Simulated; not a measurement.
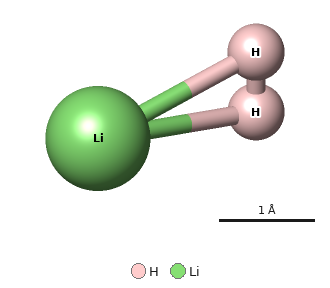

*The input geometry (ball-and-stick view, seen at a tilt). Sticks mark near contacts.*

Bond lengths as drawn: H–H 0.75 Å and H–Li 2.02 Å.

# Geometry relaxation, with input and output: LiH2 (charge +1)

- system: LiH2, charge +1
- method: RKS r2SCAN-D4/def2-TZVPP

### The program's output
```
The last accepted step is kept in [file] (removed where the run ends without a failure and the disk answers)
Engine: dft, x86_64-unknown-linux-gnu
Functional definition: r2SCAN
  parameter k0 = 0.174
  parameter k1 = 0.065
  parameter a1 = 4.9479
  exchange = r2scan_x(k0 = k0, k1 = k1, a1 = a1)
  correlation = r2scan_c
263 factors; their error is unknown
mean field evaluation 1: about -229.5832 eV, gradient 1.4e1 eV
mean field evaluation 2: about -230.2030 eV, gradient 3.1e0 eV
mean field evaluation 4: about -230.2301 eV, gradient 1.4e-1 eV
mean field evaluation 8: about -230.2284 eV, gradient 1.7e-2 eV
mean field -230.22842203 eV, -8.4607384551 hartree, gradient 1.5e-5 eV, S^2 0.000000; 0 other end points of the search recorded, 0 dependent functions left out
the calculation of the forces begins
reference -230.22843724 eV, -8.4607390140 hartree; 2, 2 occupied and 45, 45 virtual orbitals, 263 factors
relax step   1: F+E_penalty+E_count = -230.22966675 eV  Δ(F+E_penalty+E_count) = +0.000e0 eV  max|allowed force component| = 1.370e-1 eV/Å  Δτ_max = 0.0000 Å  (24 SCF iters, accepted)
these checks for a lower state are left out or cut short: starts, cluster_reference, orbital_swaps, neighbouring_geometries, increment
263 factors; their error is unknown
mean field evaluation 16: about -230.2316 eV, gradient 4.3e-4 eV
mean field -230.22981215 eV, -8.4607895412 hartree, gradient 2.0e-5 eV, S^2 0.000000; 0 other end points of the search recorded, 0 dependent functions left out
the calculation of the forces begins
reference -230.22982744 eV, -8.4607901031 hartree; 2, 2 occupied and 45, 45 virtual orbitals, 263 factors
relax step   2: F+E_penalty+E_count = -230.23112124 eV  Δ(F+E_penalty+E_count) = -1.454e-3 eV  max|allowed force component| = 2.180e-2 eV/Å  Δτ_max = 0.0165 Å  (26 SCF iters, accepted)
these checks for a lower state are left out or cut short: starts, cluster_reference, orbital_swaps, neighbouring_geometries, increment
263 factors; their error is unknown
mean field -230.23005245 eV, -8.4607983718 hartree, gradient 1.9e-5 eV, S^2 0.000000; 0 other end points of the search recorded, 0 dependent functions left out
the calculation of the forces begins
reference -230.23006781 eV, -8.4607989364 hartree; 2, 2 occupied and 45, 45 virtual orbitals, 263 factors
relax step   3: F+E_penalty+E_count = -230.23146922 eV  Δ(F+E_penalty+E_count) = -3.480e-4 eV  max|allowed force component| = 4.458e-3 eV/Å  Δτ_max = 0.0141 Å  (26 SCF iters, accepted)
these checks for a lower state are left out or cut short: starts, cluster_reference, orbital_swaps, neighbouring_geometries, increment
263 factors; their error is unknown
mean field evaluation 32: about -230.2300 eV, gradient 4.4e-2 eV
mean field -230.23002974 eV, -8.4607975376 hartree, gradient 7.6e-6 eV, S^2 0.000000; 0 other end points of the search recorded, 0 dependent functions left out
the calculation of the forces begins
reference -230.23004513 eV, -8.4607981029 hartree; 2, 2 occupied and 45, 45 virtual orbitals, 263 factors
relax step   4: F+E_penalty+E_count = -230.23148644 eV  Δ(F+E_penalty+E_count) = -1.721e-5 eV  max|allowed force component| = 1.622e-3 eV/Å  Δτ_max = 0.0036 Å  (21 SCF iters, accepted)
```

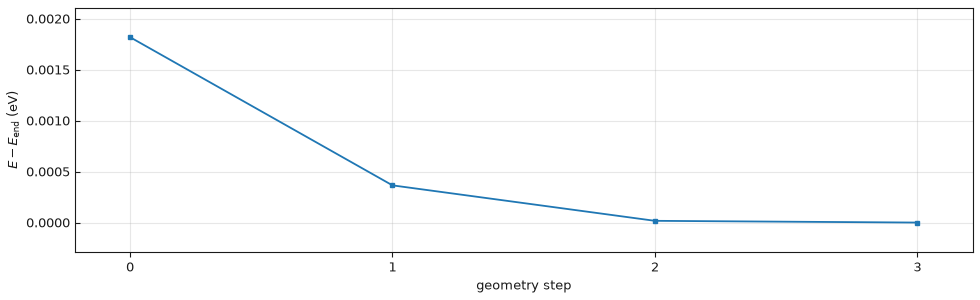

*Progress of the relaxation, step by step (the first geometry is step 0 here and step 1 in the log).*

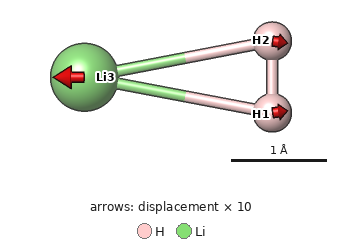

*The starting structure with the displacements as red arrows, magnified 10 times (ball-and-stick view, seen on its broad side). The two geometries are laid on each other by the best rigid fit.*

After 3 geometry steps the energy has fallen by 0.002 eV. The largest force component goes from 0.14 to 0.0016 eV/Å. Li3 moves most after the best rigid fit: 0.034 Å. Largest moves by element: Li 0.034 Å, H 0.017 Å. Among the contacts that change: H1–Li3 2.017 → 2.067 Å, H1–H2 0.755 → 0.750 Å. (Atoms are counted from 1 in the order of the input.)

```
263 factors; their error is unknown
mean field -230.23002974 eV, -8.4607975376 hartree, gradient 3.5e-5 eV, S^2 0.000000; 1 other end points of the search recorded, 0 dependent functions left out
the calculation of the forces begins
reference -230.23004513 eV, -8.4607981029 hartree; 2, 2 occupied and 45, 45 virtual orbitals, 263 factors
Total energy: -230.23150182 eV, -8.4608516354 hartree
Atom 0 at     1.089597    -1.112921     0.770787 Å, force     0.001399     0.001276    -0.000265 eV/Å
Atom 1 at     1.538090    -0.534262     0.607141 Å, force    -0.000847    -0.001622     0.000555 eV/Å
Atom 2 at    -0.260386     0.163103    -0.136488 Å, force    -0.000552     0.000346    -0.000290 eV/Å
Dipole moment:    -0.524338     0.328644    -0.274938 e Å
```

### Trajectory as extended XYZ (Å, eV, eV/Å), 4 frames, from step=1 to step=4
```
3
Properties=species:S:1:pos:R:3:forces:R:3 step=1 energy=-230.22967
H     1.0750   -1.1063    0.7643    0.1183   0.1075  -0.0222
H     1.5262   -0.5242    0.5997   -0.0712  -0.1370   0.0469
Li   -0.2339    0.1465   -0.1226   -0.0471   0.0295  -0.0247
3
Properties=species:S:1:pos:R:3:forces:R:3 step=2 energy=-230.23112
H     1.0828   -1.1086    0.7672    0.0101  -0.0079   0.0060
H     1.5312   -0.5300    0.6036    0.0117  -0.0058   0.0054
Li   -0.2467    0.1545   -0.1293   -0.0218   0.0137  -0.0114
3
Properties=species:S:1:pos:R:3:forces:R:3 step=3 energy=-230.23147
H     1.0883   -1.1120    0.7700   -0.0001  -0.0043   0.0020
H     1.5366   -0.5335    0.6064    0.0045   0.0016   0.0003
Li   -0.2576    0.1614   -0.1350   -0.0044   0.0027  -0.0023
3
Properties=species:S:1:pos:R:3:forces:R:3 step=4 energy=-230.23149
H     1.0896   -1.1129    0.7708    0.0014   0.0013  -0.0003
H     1.5381   -0.5343    0.6071   -0.0008  -0.0016   0.0006
Li   -0.2604    0.1631   -0.1365   -0.0006   0.0003  -0.0003
```

This output came from the following input.

### Input
```yaml
crystal:
  periodic: [false, false, false]
  atoms:
    - { symbol: H, position_ang: [1.07502223, -1.10632914, 0.7643249] }
    - { symbol: H, position_ang: [1.52616905, -0.52424757, 0.59971054] }
    - { symbol: Li, position_ang: [-0.2338913, 0.14649671, -0.12259545] }
total_charge: 1
basis:
  gaussian: { orbitals: def2-TZVPP }
hamiltonian:
  xc: r2scan
  dispersion: d4
relax:
  f_tol: 0.002
  max_steps: 150
```

Run as:
```bash
dft run input.yaml --threads 1 --pin off --max-ram 2560MiB --backend cpu --events-out ev --progress --plain --runs-dir out
```

### Results in brief

- outcome: converged
- total energy: −230.2315 eV
- mean-field energy: −230.2300 eV
- SCF solution under orbital rotations: stable
- largest force (length of the vector) at the end: 0.002 eV/Å
- hardware: 1 thread of Intel Xeon @ 2.50GHz (Skylake/Cascade Lake), 189 GiB of memory available, shared host
- wall time: 6.6 s
- peak memory: 0.1 GiB
